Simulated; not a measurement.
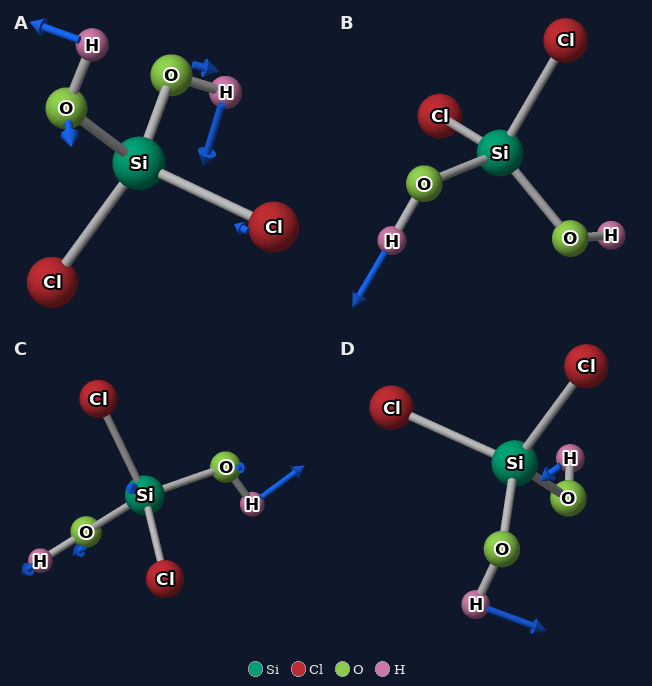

4 normal modes of one molecule or complex, as arrows. Harmonic vibrations computed with RKS PBE0-D4/def2-TZVP at a stationary point of the same level.

> Match the panels to the wavenumbers 128 cm⁻¹, 333 cm⁻¹, 928 cm⁻¹, 3914 cm⁻¹.

A: 333 cm⁻¹
B: 3914 cm⁻¹, O–H stretching
C: 928 cm⁻¹
D: 128 cm⁻¹, a torsion or out-of-plane motion in which bond lengths and bond angles hardly change

The PBE0-D4/def2-TZVP vibrational analysis behind this (7 atoms in its input) needed 1.8 min of wall time on one NVIDIA H100 GPU, with 4 threads of AMD EPYC 7R13. The host and GPU were shared, and the program was a development build.
